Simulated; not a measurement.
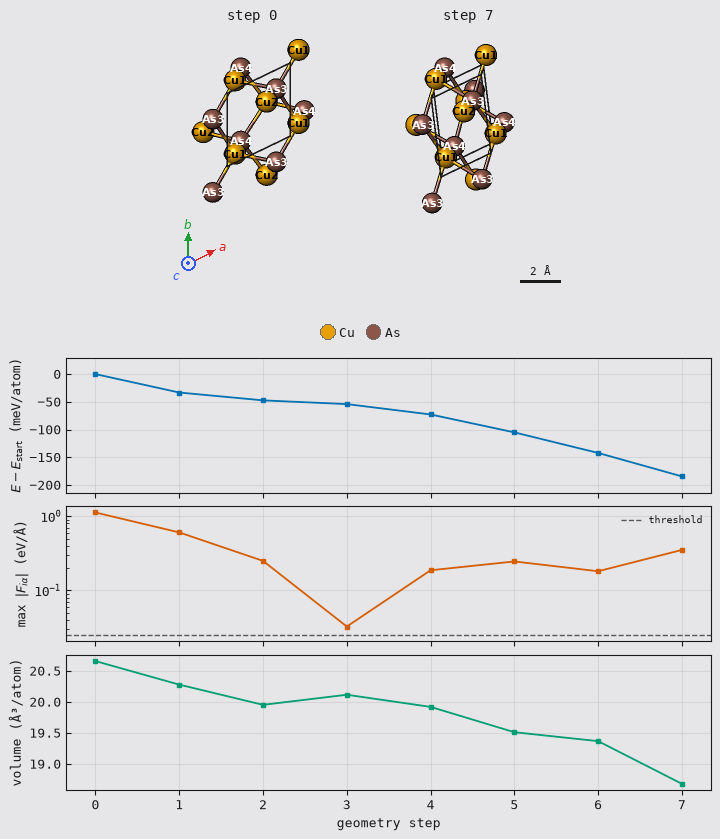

First and last geometry of a relaxation of a crystal of CuAs (a generated structure, set up in P1) (coarse preliminary run), with the history of the run. A ball-and-stick model of the cell of the calculation, reduced to other axes, seen along the c axis. Lengths and directions refer to the drawn axes.

These are results of DFT PBE, scalar-relativistic, plane waves, PAW, not measurements. Settings: plane-wave cutoff 420 eV; k-point mesh 6 × 6 × 6; occupations gaussian; smearing width 0.2 eV; no spin polarisation; cell and atoms relaxed; force threshold 0.025 eV/Å; at most 60 steps.

**What do the curves and the structures tell?**

The run was cut off at its time limit before the relaxation converged, so the last structure is only a point on the way. The energy falls by 184 meV per atom in 7 geometry steps. Largest force component: 1.1 eV/Å at the start, 0.35 eV/Å at the end. The pressure goes from −0.30 to −1.02 GPa. As4 moves most relative to the cell: 0.23 Å roughly along [3 −2 0]. By element the largest moves are As 0.23 Å, Cu 0.20 Å. The volume changes by −9.6 %, with a 3.709 → 2.922 Å (−21.2 %), b 3.888 → 4.112 Å (+5.8 %), c 6.828 → 6.792 Å (−0.5 %), α 74.1° → 83.6°, β 75.6° → 78.1°, γ 61.8° → 69.5°. Near-neighbour distances that change, for instance: As3–As3 3.709 → 2.922 Å, Cu2–As4 2.199 → 2.503 Å, Cu2–As3 2.546 → 2.367 Å, Cu1–As3 2.288 → 2.461 Å. Among the angles between lasting bonds that change: As4–Cu2–As4 107.1° → 72.7°, Cu2–As4–Cu2 107.1° → 72.7°, Cu1–As3–Cu1 105.5° → 73.4°. The space group stays P1 (No. 1).

```csv
step,"E − E(0), meV/atom","largest force component, eV/Å","pressure, GPa","volume, Å³/atom"
0,0.00,1.1208,-0.30,20.657
1,-33.21,0.6045,0.04,20.278
2,-47.35,0.2502,0.69,19.952
3,-54.08,0.0327,-0.27,20.115
4,-72.79,0.1872,-0.69,19.919
5,-105.11,0.2457,-0.79,19.511
6,-142.21,0.1816,-1.99,19.367
7,-184.48,0.3513,-1.02,18.679
```

Timing: the PBE cell relaxation behind this (4 atoms in its input) was stopped at its time limit after 5.3 min of wall time on one thread of Arm Neoverse V2, with a peak memory of 0.53 GiB. The command was `dft run input.yaml --threads 1 --pin off --max-ram 2048MiB --backend cpu --events-out ev --progress --plain --runs-dir out`. The host was shared, and the program was a development build.
